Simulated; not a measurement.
# Single-point calculation of BF₃

- system: BF₃
- method: MP2/aug-cc-pVDZ, RHF

The geometry comes from this level: PBE0-D4/def2-TZVP.

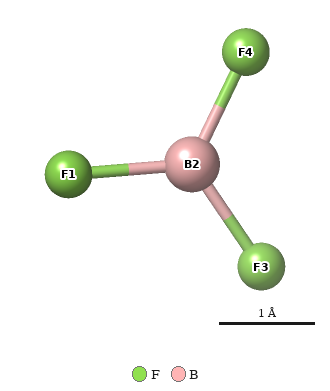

Figure 1. The structure as given in the input (ball-and-stick view, seen on its broad side; atoms are numbered from 1 in the order of the input). Bond lengths as drawn: B–F 1.31 Å.

Input file:
```yaml
crystal:
  periodic: [false, false, false]
  atoms:
    - {symbol: F, position_ang: [0.543870, 0.210740, 1.174280]}
    - {symbol: B, position_ang: [0.000020, -0.000000, 0.000010]}
    - {symbol: F, position_ang: [-0.265170, -1.223510, -0.389620]}
    - {symbol: F, position_ang: [-0.278730, 1.012770, -0.784660]}
basis:
  gaussian:
    orbitals: aug-cc-pVDZ
correlation:
  method: mp2
scf:
  lower_state_search: full
output:
  orbitals: {seedname: orbitals}
```

Hardware: 1 thread of Arm Neoverse V1, 24 GiB of memory available, shared host.

Launched with:
```bash
dft run input.yaml --threads 1 --pin off --max-ram 3480MiB --events-out events.jsonl --progress --plain --runs-dir runs
```

The program's output:
```
Functional definition: HF
  name "HF"
  exchange = exact_x
  correlation = 0
857 factors; integrals over basis functions are off by at most 1.9e-4 eV
mean field evaluation 1: about -8793.0703 eV, gradient 3.7e1 eV
mean field evaluation 2: about -8793.0710 eV, gradient 3.7e1 eV
mean field evaluation 4: about -8795.3282 eV, gradient 1.9e0 eV
mean field evaluation 8: about -8795.3382 eV, gradient 7.0e-2 eV
mean field -8795.33820009 eV, -323.2227171591 hartree, gradient 2.4e-6 eV, S^2 0.000000; 0 other end points of the search recorded, 0 dependent functions left out
4 core orbitals not correlated: weight in the atoms' cores, before any rotation towards them, 1.000 or more for the frozen orbitals, at most 0.000 for the correlated occupied ones
reference -8795.33820009 eV, -323.2227171591 hartree; 12, 12 occupied and 76, 76 virtual orbitals, 857 factors
second order -18.55695078 eV of doubles, -0.00000000 eV of singles
Total energy: -8813.89515087 eV, -323.9046725218 hartree
```

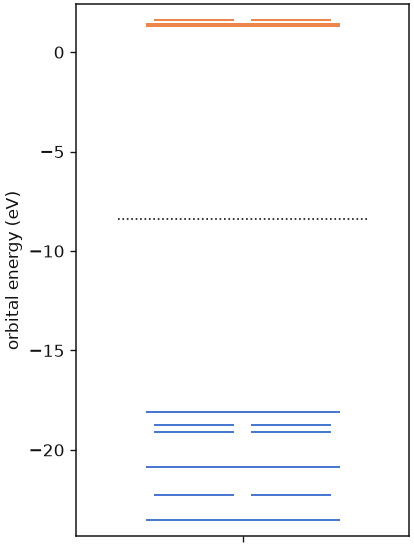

Figure 2. Orbital energies near the frontier (SCF reference); the dotted line parts filled from empty levels, and levels within 0.02 eV of each other stand side by side. Highest filled −18.09 eV, lowest empty 1.33 eV, 19.42 eV apart.

Results in brief:

| quantity | value |
| --- | --- |
| outcome | converged |
| total energy | −323.904673 hartree |
| SCF energy | −323.222717 hartree |
| MP2 energy | −323.904673 hartree |
| correlation energy | −0.681955 hartree |
| basis functions | 92 |
| SCF solution under orbital rotations | stable |
| HOMO of the SCF reference | −18.09 eV |
| LUMO of the SCF reference | 1.33 eV |
| wall time | 0.89 s |
| peak memory | 0.13 GiB |
